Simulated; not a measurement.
## Electronic structure of C$_{5}$H$_{6}$O$_{2}$S in real space

Input file:

```
crystal:
  periodic: [false, false, false]
  atoms:
    - {symbol: C, position_ang: [0.118972, 1.180956, -1.681695]}
    - {symbol: C, position_ang: [0.848451, 1.637312, -0.432309]}
    - {symbol: C, position_ang: [1.578452, 0.485374, 0.274112]}
    - {symbol: C, position_ang: [0.668085, -0.037013, 1.351172]}
    - {symbol: C, position_ang: [-0.345959, 0.777186, 1.677784]}
    - {symbol: O, position_ang: [-0.037038, 0.032750, -2.019403]}
    - {symbol: O, position_ang: [-0.348412, 2.229406, -2.383777]}
    - {symbol: S, position_ang: [-0.446567, 2.272634, 0.748589]}
    - {symbol: H, position_ang: [-0.842882, 1.858217, -3.135131]}
    - {symbol: H, position_ang: [1.499814, 2.486155, -0.689788]}
    - {symbol: H, position_ang: [1.829752, -0.291393, -0.466846]}
    - {symbol: H, position_ang: [2.527125, 0.841714, 0.718101]}
    - {symbol: H, position_ang: [0.853329, -0.988510, 1.856308]}
    - {symbol: H, position_ang: [-1.089605, 0.608216, 2.460655]}
basis:
  gaussian: {orbitals: def2-SVPD}
output: {forces: true, orbitals: {seedname: orbitals}}
hamiltonian: {xc: pbe0}
```

Launched as:

```sh
dft run input.yaml --threads 4 --pin off --max-ram 7830MiB --events-out events.jsonl --progress --plain --runs-dir runs
```

Geometry: r2SCAN-D4/def2-SVP.

The calculation used an electronic-structure code, isolated molecule in a Gaussian basis; Kohn-Sham density functional theory, functional PBE0.

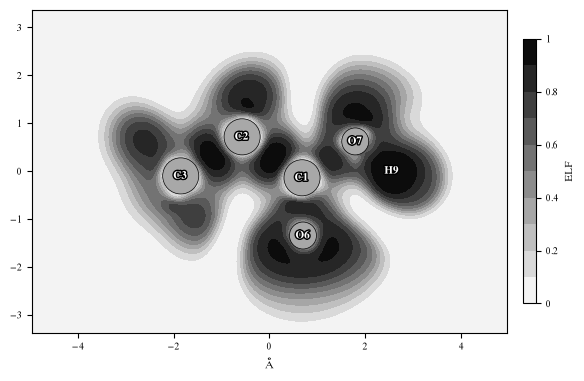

Figure 1. Electron localisation function on the plane of atoms C1, O7 and H9. Grey discs cover the atomic cores.

**What do the fields say about this system?**

The section cuts through C, O and H sites.
C–O (1.21 Å): the ELF peaks at about 0.85 between the atoms (a multiple bond).
O–H (0.97 Å): the ELF climbs to about 1 towards the hydrogen, as it does in any bond to H; a covalent bond by its length.
C–O (1.35 Å): the ELF peaks at about 0.90 between the atoms; a polar covalent bond.
C–C (1.52 Å): the ELF peaks at about 0.95 between the atoms, as expected for a shared electron pair.
The ELF also peaks beside O6 and O7, away from the bonds: lone-pair regions.

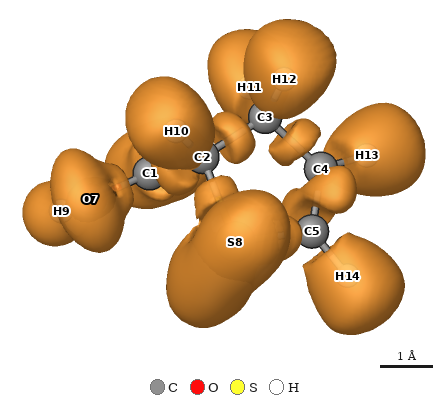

Figure 2. Isosurface of the ELF at 0.75 (orange), seen at a tilt. Only the valence region is drawn (cores and ρ < 0.01 e/Å³ removed).

**Identify the bonds, lone pairs and shells in this picture.**

The ELF exceeds this value in four regions between bonded C–C atoms (shared pairs), five regions around hydrogen nuclei, one region on O in which the atom's valence shell and bonds are merged, one region on S in which the atom's valence shell and bonds are merged and one joined region spread over several atoms (H, O), in which their bonds and any lone pairs are merged.


 C–C (1.34 Å): the ELF peaks at about 0.90 between the atoms: a multiple bond.

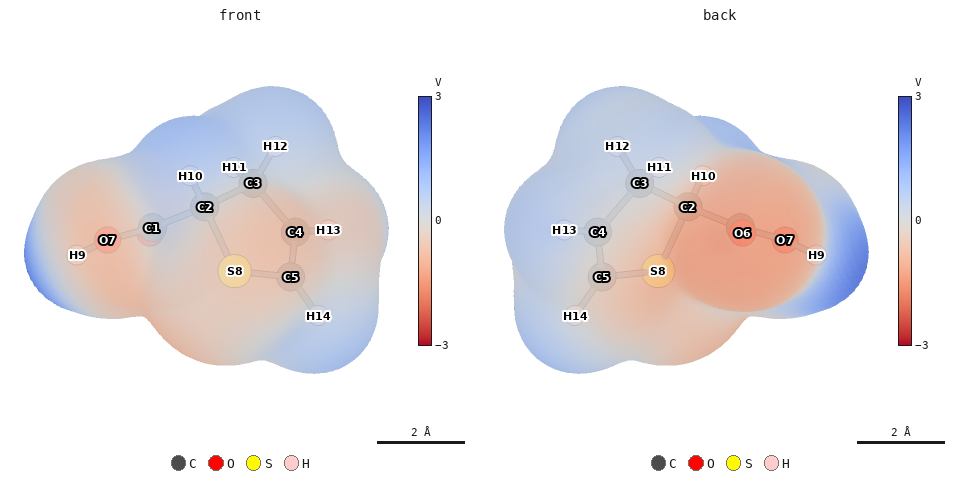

Figure 3. The electrostatic potential painted on the density surface at 0.001 e/bohr³, seen from the front and from behind; red is negative and blue positive.

**Describe the electrostatic potential map.**

The most negative region (about −1.4 V) lies over O6, the most positive (about +2.1 V) over H9. O6 is a likely acceptor of a hydrogen bond.

**What dipole moment does the calculation give?**

Its dipole moment is 1.01 D.

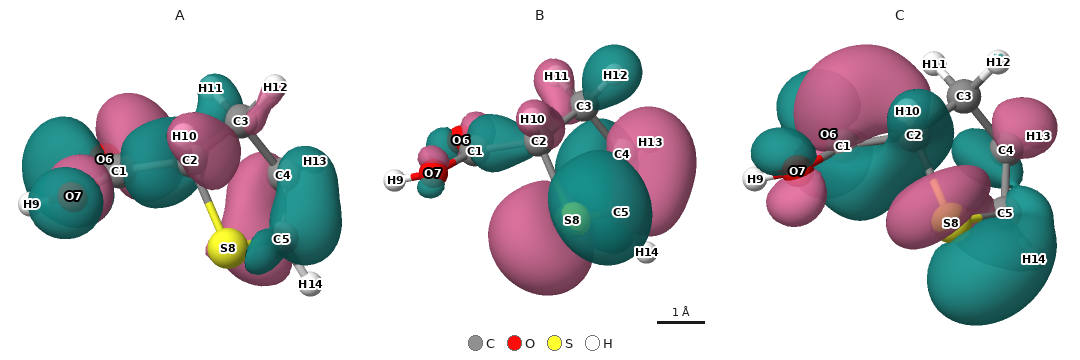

Figure 4. Three frontier orbitals at ±0.08 Å⁻³ᐟ² (teal and pink are the two phases), in no order.

**Order the three orbitals by energy and name them.**

A is the HOMO−1 (−8.46 eV). It lies mainly on O6 (about 55 %), O7 (about 10 %), C1 (about 10 %), C5 (about 5 %) and C2 (about 5 %). B is the HOMO (−6.18 eV). It lies mainly on S8 (about 45 %), C4 (about 20 %) and C5 (about 15 %). C is the LUMO (−0.80 eV). By Hirshfeld shares it lies mainly on C1 (about 25 %), S8 (about 25 %), O6 (about 15 %), C2 (about 10 %), O7 (about 5 %) and C5 (about 5 %).

**What is the HOMO–LUMO gap?**

5.38 eV between the orbital energies.

Cost: the run behind this (14 atoms in its input) took 6 s of wall time on 4 threads of Arm Neoverse V2. The host was shared, and the program was a development build.
